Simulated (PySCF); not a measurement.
# C5H6Cl2OSi: what the fields show

Input file:

```
{"job": {"kind": "uv", "xc": "B3LYP", "basis": "def2-SVPD", "nstates": 8, "ntriplets": 3}, "charge": 0, "multiplicity": 1}
C     -1.947129    -0.169644    -1.095801
C     -2.042436    -0.616740     0.341031
O     -2.999064    -1.202268     0.789170
C     -0.865956    -0.308669     1.180599
C      0.153105     0.396006     0.777915
C      1.176925     1.041092     0.316350
Si     2.631952     0.197820    -0.549255
Cl     2.127858    -1.711418    -0.943657
Cl     4.246512     0.259206     0.656172
H     -2.870319    -0.407782    -1.617102
H     -1.761178     0.900582    -1.141736
H     -1.114281    -0.678295    -1.577094
H     -0.904102    -0.700285     2.187934
H      1.227450     2.114564     0.433963
H      2.936251     0.893821    -1.791710
```

Command:

```sh
OMP_NUM_THREADS=1 python probes_run.py task.json out
```

Geometry: GFN2-xTB.

All numbers below come from PySCF 2.14.0, B3LYP/def2-SVPD, SCF density, gas phase.

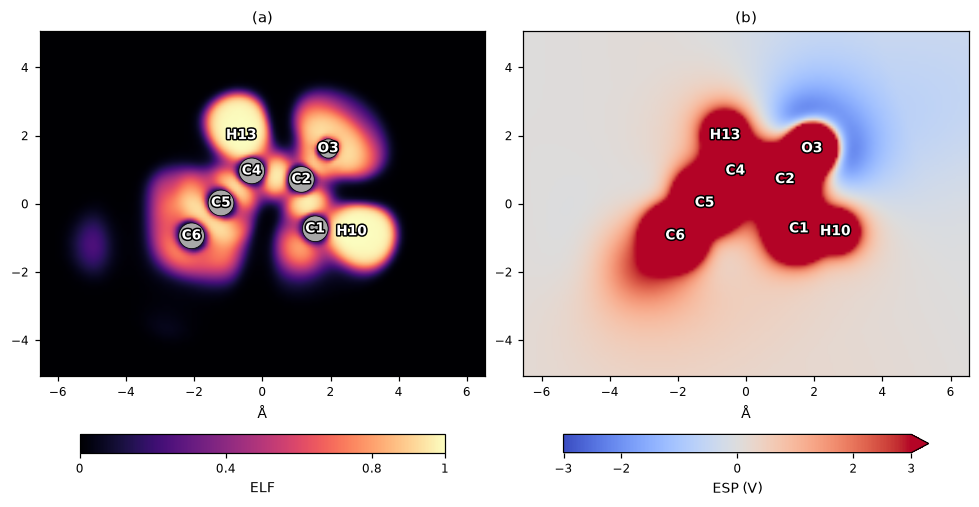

Figure 1. (a) ELF; (b) electrostatic potential on the plane of atoms C2, C4 and H13. Grey discs cover the atomic cores in the ELF map.

Interpret the plot.

- The section cuts through C, O and H sites.
- C–O (1.21 Å): the ELF peaks at about 0.85 between the atoms (a short, multiple covalent bond).
- C–C (1.30 Å): the ELF peaks at about 0.90 between the atoms: a short, multiple covalent bond.
- C–H (1.09 Å): the ELF climbs to about 1 towards the hydrogen, as it does in any bond to H (an ordinary covalent bond to hydrogen).
- C–C (1.48 Å): the ELF peaks at about 0.95 between the atoms (localised, covalent bonding).
- The ELF also peaks beside O3, away from the bonds: lone-pair regions.
- In this plane, outside the dense part of the molecule, the potential is most negative (−2.1 V) near O3.

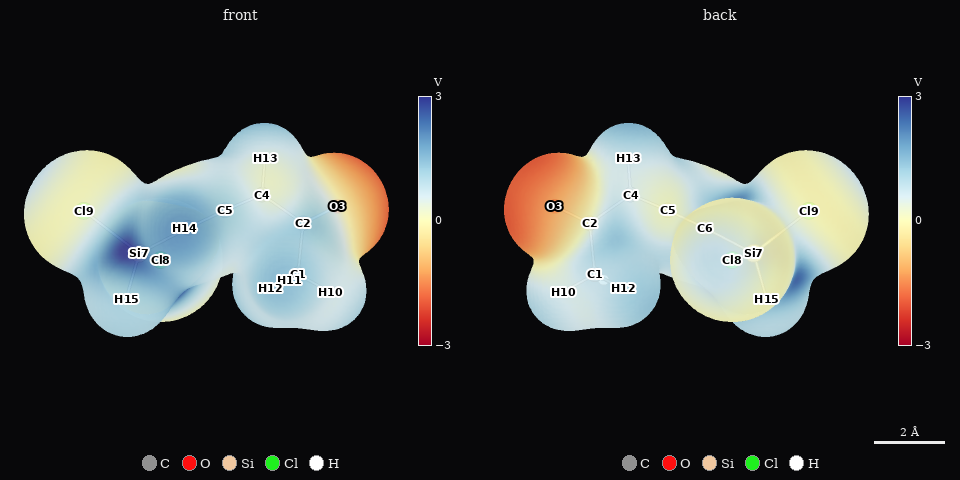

Figure 2. The molecular electrostatic potential painted on the density surface at 0.004 e/bohr³, seen from the front and from behind; red is negative and blue positive.

Describe the electrostatic potential map.

The most negative region (about −1.9 V, or −44 kcal/mol for a unit charge) lies over O3, the most positive (about +2.7 V, or +62 kcal/mol for a unit charge) over Si7. Cl8 shows a σ-hole: about +0.7 V, or +16 kcal/mol for a unit charge at the tip opposite its bond, against about +0.2 V on its flanks. Cl9 shows a σ-hole: about +0.7 V, or +16 kcal/mol for a unit charge at the tip opposite its bond, against about 0.0 V on its flanks. O3 is a likely acceptor of a hydrogen bond.

What dipole moment does the calculation give?

Its dipole moment is 3.61 D.

Time and hardware: the TDDFT B3LYP/def2-SVPD run behind this (15 atoms in its input) took 83 s (wall time) on one thread of Arm Neoverse V1, with a peak memory of 1 GiB. The host was shared with other jobs, which can slow a run.
